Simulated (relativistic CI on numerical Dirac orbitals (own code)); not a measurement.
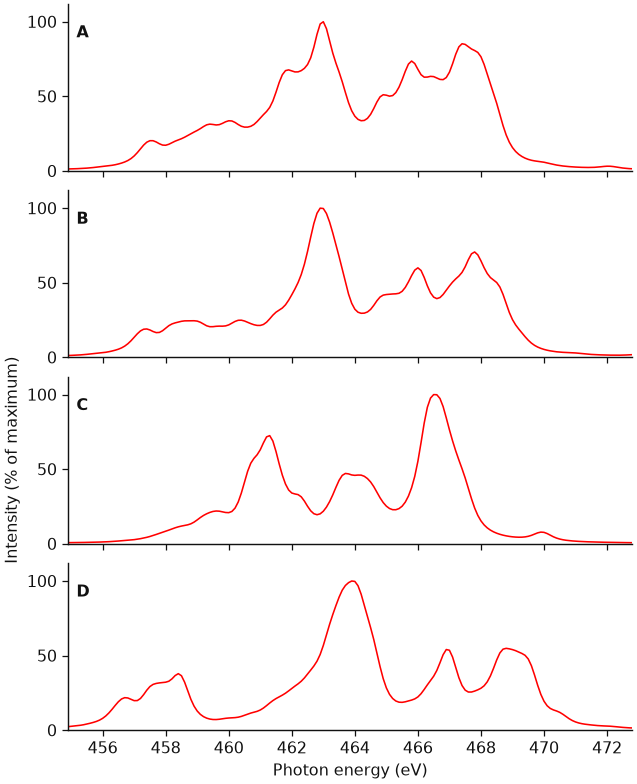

L₂,₃ X-ray absorption of Ti³⁺ (titanium, Z = 22), [Ar] 3d, in 4 environments. Multiplet model: relativistic Dirac–Coulomb–Breit theory, one configuration a step, Slater integrals scaled by 0.9, 80 K, Voigt broadening (Lorentzian 0.6 eV, Gaussian 0.3 eV full widths), computed with a radial Dirac CI code.

(1) a field of Oh symmetry with 10Dq = 24,850 cm⁻¹
(2) a field of Oh symmetry with 10Dq = 19,700 cm⁻¹
(3) a field of Oh symmetry with 10Dq = 40,400 cm⁻¹
(4) a field of Oh symmetry with 10Dq = 4,100 cm⁻¹

Question: Match the spectra to the environments.

Answer: A is (2), maxima at 457.5 eV (20), 460.0 eV (34), 461.9 eV (68), 463.0 eV (100), 464.9 eV (51), 465.8 eV (74) and 467.4 eV (85); B is (1), maxima at 457.4 eV (19), 458.9 eV (25), 460.4 eV (25), 462.9 eV (100), 466.0 eV (60) and 467.8 eV (71); C is (4), maxima at 459.6 eV (22), 461.3 eV (72), 463.7 eV (47), 466.5 eV (100) and 469.9 eV (8); D is (3), maxima at 456.7 eV (22), 458.4 eV (38), 463.9 eV (100), 466.9 eV (54) and 468.8 eV (55) (heights in % of each maximum). The ground-state spin is S = 0.50 in all.

Caveat: free-ion energies, so absolute edge positions are off by a few eV from solids.
